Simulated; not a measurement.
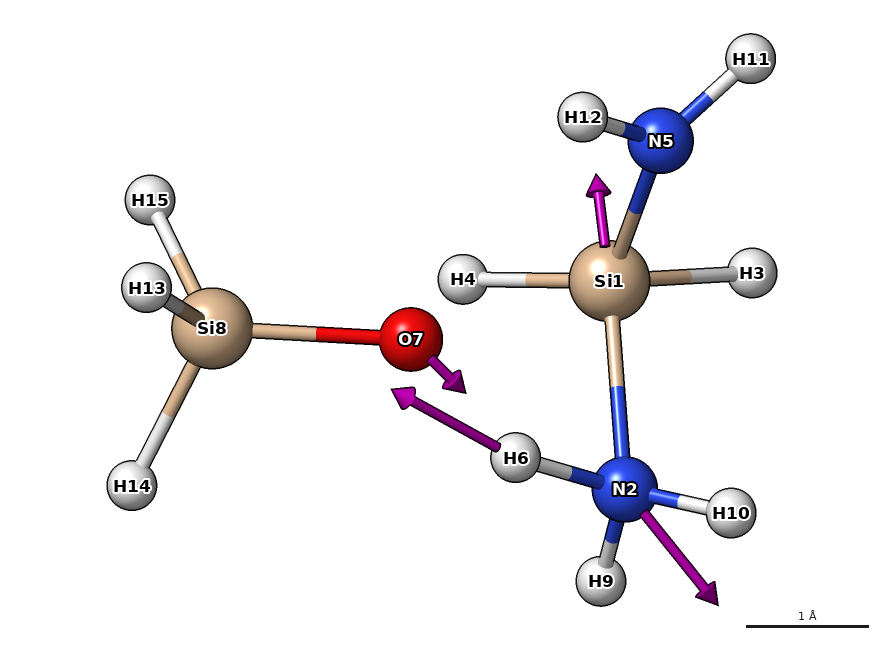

Arrows show the forces on the atoms, 2 Å of arrow for 1 eV/Å; forces under a tenth of the largest aren't drawn. Level of theory: PBE0-D4/def2-SVP.

### On which atom is the force largest, and how large is it?

On H6: 0.57 eV/Å.

### Along which bond is the force strongest?

N2–H6, now 1.161 Å: the forces push its atoms apart, so a first step downhill lengthens it.

Cost: the PBE0-D4/def2-SVP run behind this (15 atoms in its input) took 3.3 min on 8 threads of Intel Xeon at 2.5 GHz. The host was shared, and the program was a development build.
